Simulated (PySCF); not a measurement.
```xyz
11
charge 0, multiplicity 1
C     1.7107    0.1281   -0.6958
C     0.7613    0.2207    0.2241
C    -0.5400   -0.5079    0.1728
N    -1.6462    0.4324    0.2976
H     2.6420    0.6757   -0.6109
H     1.5910   -0.5075   -1.5683
H     0.8933    0.8746    1.0831
H    -0.5957   -1.1920    1.0277
H    -0.5697   -1.1289   -0.7353
H    -2.5294   -0.0588    0.3450
H    -1.6809    1.0373   -0.5139
```

Describe the molecule in this file.

It has 11 atoms: 3 carbon, 7 hydrogen and 1 nitrogen (C3H7N). SMILES: `C=CCN`. It has no ring. Among its groups: primary amine, alkene. The point group is C1. Coordination: 2 C trigonal planar; 1 C tetrahedral; 1 N trigonal pyramidal.

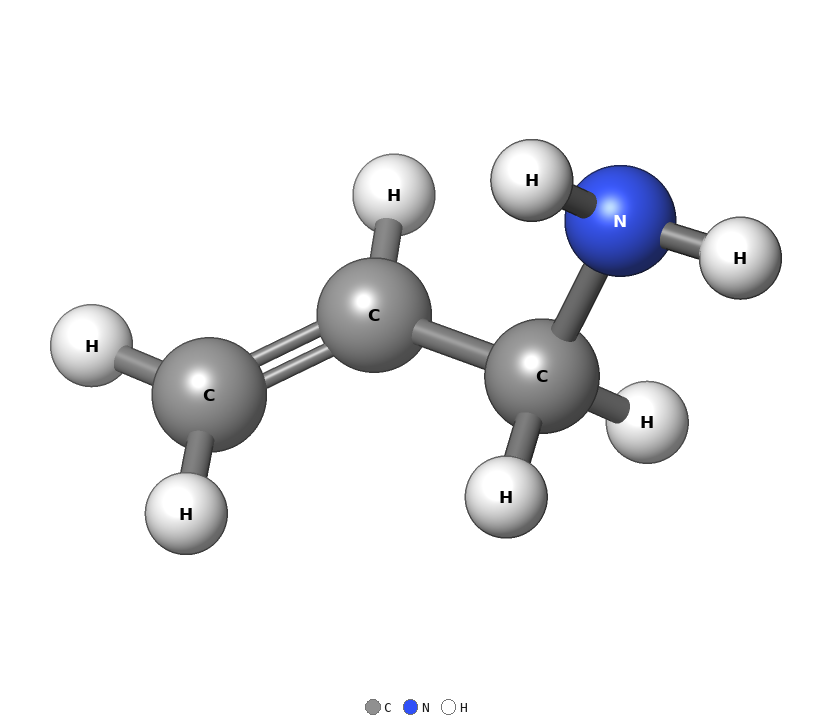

Simulated data, not a measurement (program: PySCF).

Cost: the WP04/pcSseg-2 NMR shielding run behind this (11 atoms in its input) took 33 s on one thread of Arm Neoverse N1, with a peak memory of 1 GiB. The host was shared, so the time is rough.
